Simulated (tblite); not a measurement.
# Run report: C2H8FGeO2 (charge −1), frequency calculation

C2H8FGeO2, charge −1, SMILES C[O][GeH2-]([F])[O]C, computed with GFN2-xTB harmonic vibrations, gas phase (tblite 0.8.0).

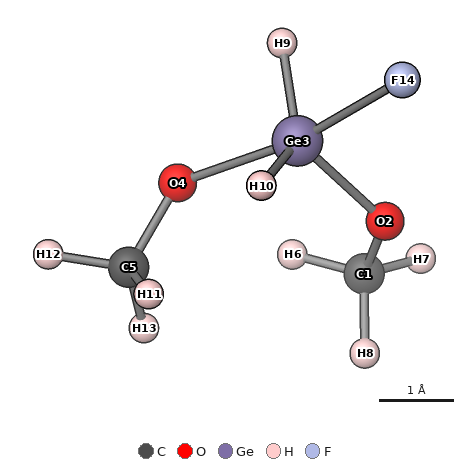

Fig. 1: The input geometry (ball-and-stick view, seen at a tilt; atoms are numbered from 1 in the order of the input). Sticks mark near contacts. Bond lengths as drawn: C–H 1.09 to 1.11 Å, C–O 1.37 to 1.39 Å, F–Ge 1.93 Å, Ge–H 1.51 to 1.52 Å and Ge–O 1.81 to 1.97 Å.

The input:
```
{"job": {"kind": "ir", "xc": "GFN2-xTB", "basis": "xTB"}, "charge": -1, "multiplicity": 1}
C     -1.545999    -0.439732    -1.040571
O     -1.349825     0.893113    -0.710595
Ge    -0.341460     1.434288     0.688551
O      0.553255    -0.272998     1.085873
C      1.619438    -0.713498     0.355274
H     -1.119647    -1.117544    -0.297465
H     -2.622536    -0.646917    -1.118164
H     -1.086040    -0.664194    -2.014318
H     -0.992170     1.273247     2.036523
H      0.958582     2.066635     0.212819
H      2.092932     0.099207    -0.227256
H      2.393570    -1.133083     1.021232
H      1.335972    -1.502127    -0.365224
F     -1.134031     3.193320     0.601689
```

The first line tells a small driver script what to run in tblite; the rest is the geometry in Å.

Machine: 1 CPU thread, shared host.

Launch command:
```bash
OMP_NUM_THREADS=1 python <driver script> task.json out
```

Output:
```
mode    cm-1     km/mol
  1      67.0      2.95
  2      83.3      0.45
  3     120.3      6.58
  4     125.7      2.23
  5     139.1      7.90
  6     170.8      0.54
  7     201.1     17.42
  8     262.8     60.82
  9     301.7     31.99
 10     327.6    227.12
 11     344.2     88.01
 12     433.1    135.48
 13     512.1     67.48
 14     610.2    239.51
 15     854.4     81.77
 16     864.5    139.12
 17    1086.2    126.63
 18    1116.5    161.48
 19    1158.6      4.10
 20    1159.8      7.63
 21    1167.1      7.54
 22    1173.6      7.70
 23    1424.3     12.28
 24    1440.4     18.59
 25    1506.0      1.22
 26    1510.9      6.99
 27    1516.0      0.83
 28    1521.0      7.21
 29    1727.5    279.76
 30    1889.9    638.29
 31    2744.2    130.68
 32    2764.8    164.12
 33    2821.7    168.88
 34    2840.7    154.65
 35    2872.7    128.41
 36    2943.7     41.19
ZPE 250.041  H(298)-E 279.270  G(298)-E 157.922 kJ/mol  S 407.00 J/(mol K)
```

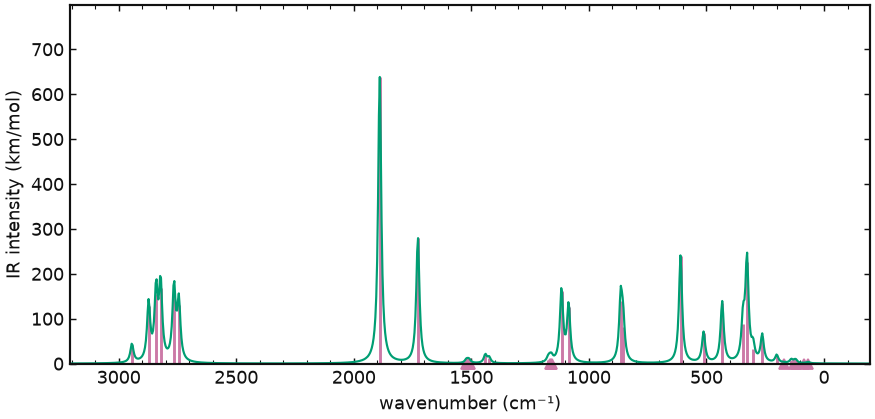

Fig. 2: Harmonic infrared spectrum, unscaled: sticks (degenerate modes added up, dark ones marked on the axis) with a Lorentzian envelope of 16 cm⁻¹ full width, scaled to the tallest stick. 36 modes from 67 to 2944 cm⁻¹, none imaginary. The strongest line is at 1890 cm⁻¹ (638 km/mol).

Results in brief:

- outcome: converged
- total energy: −637.7281 eV
- zero-point energy: 59.7610 kcal/mol
- peak memory: 0.47 GiB

The GFN2-xTB harmonic vibrations run behind this (14 atoms in its input) took 0.41 s (wall time) on one thread of Arm Neoverse V1. The machine was shared with other jobs, which can slow a run.
